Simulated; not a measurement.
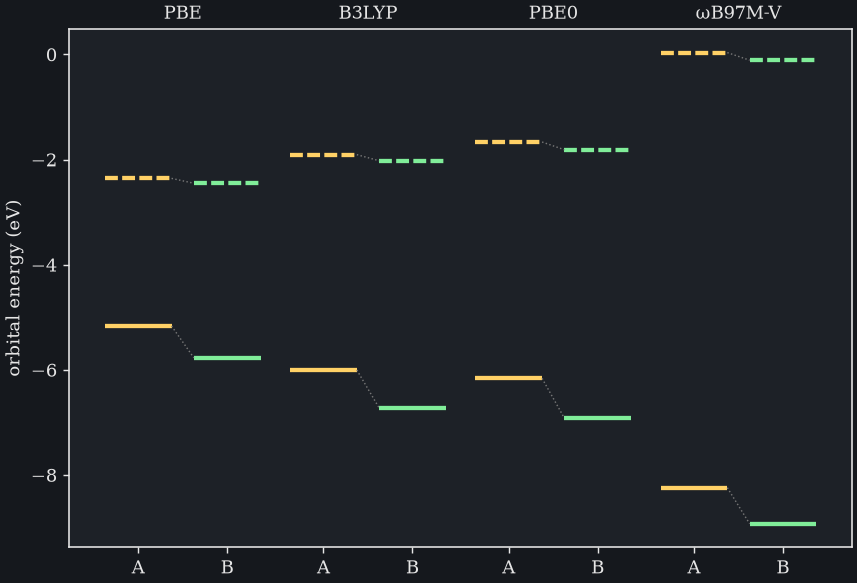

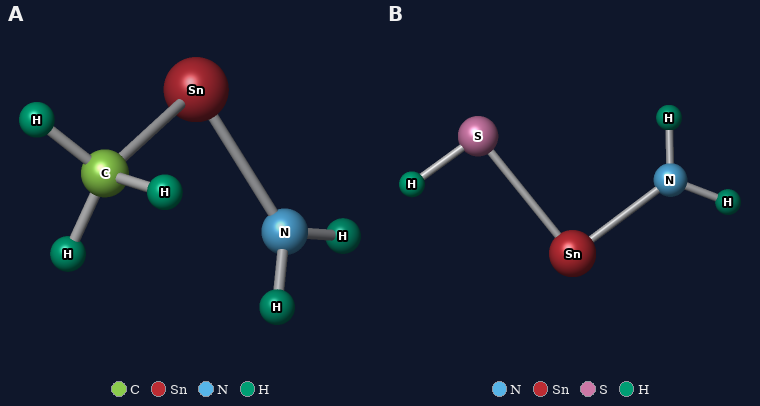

One change: A, CH₅NSn (SMILES [CH3][Sn][NH2]), becomes B, SnNH₃S (SMILES [NH2][Sn][SH]). CH₃ on Sn is replaced by SH. HOMO (solid) and LUMO (dashed) computed in def2-TZVPP at PBE0-D4/def2-TZVP geometries, both minima by their frequencies, gas phase. Empty levels above zero depend strongly on the basis.

### What does the change do to HOMO and LUMO?

PBE: the HOMO falls by 0.60 eV, the LUMO falls by 0.09 eV, and the separation goes from 2.81 to 3.32 eV. B3LYP: the HOMO falls by 0.72 eV, the LUMO falls by 0.11 eV, and the separation goes from 4.10 to 4.70 eV. PBE0: the HOMO falls by 0.76 eV, the LUMO falls by 0.15 eV, and the separation goes from 4.50 to 5.10 eV. ωB97M-V: the HOMO falls by 0.68 eV, the LUMO falls by 0.14 eV, and the separation goes from 8.28 to 8.82 eV.

### Do the functionals agree on the effect?

They agree on the direction for both levels; the HOMO shift lies between −0.76 and −0.60 eV and the LUMO shift between −0.15 and −0.09 eV, while the separations themselves differ by up to 5.5 eV between functionals.

Known limits of this run: core potentials past krypton; spin-orbit coupling is left out, and with Sn it can shift these values.
